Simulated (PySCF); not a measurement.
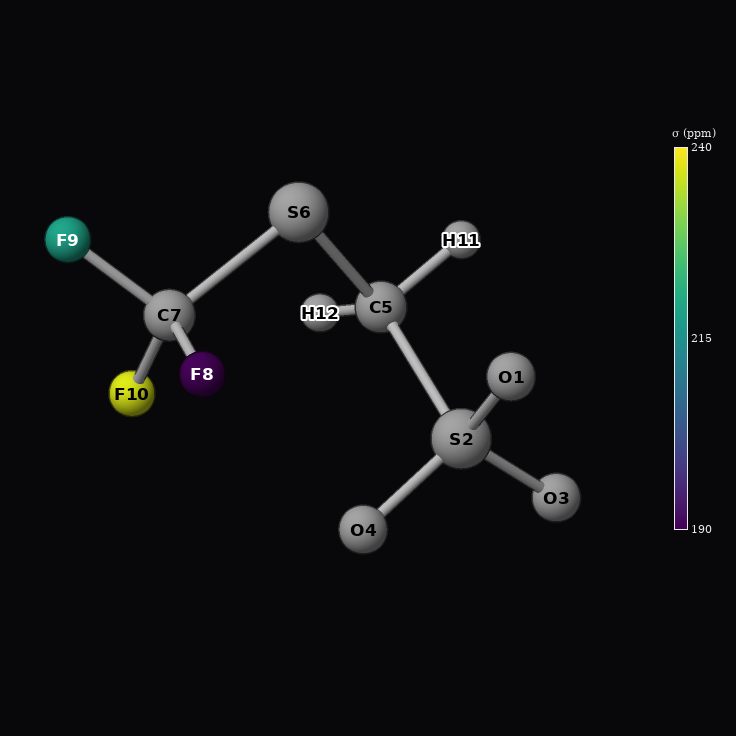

Atoms are coloured by their isotropic NMR shieldings (F only, the others grey). State: charge −1, singlet. Geometry: a frame of a GFN2-xTB molecular-dynamics simulation, not a minimum. Method: GIAO PBE0/pcSseg-1 NMR shielding, non-relativistic, gas phase (PySCF 2.14.0).

List the isotropic NMR shieldings of the F atoms.

```csv
atom,σ (ppm)
F8,190.4
F9,218.6
F10,237.0
```

Timing: the PBE0/pcSseg-1 NMR shielding run behind this (12 atoms in its input) took 78 s of wall time on one thread (processor not recorded).
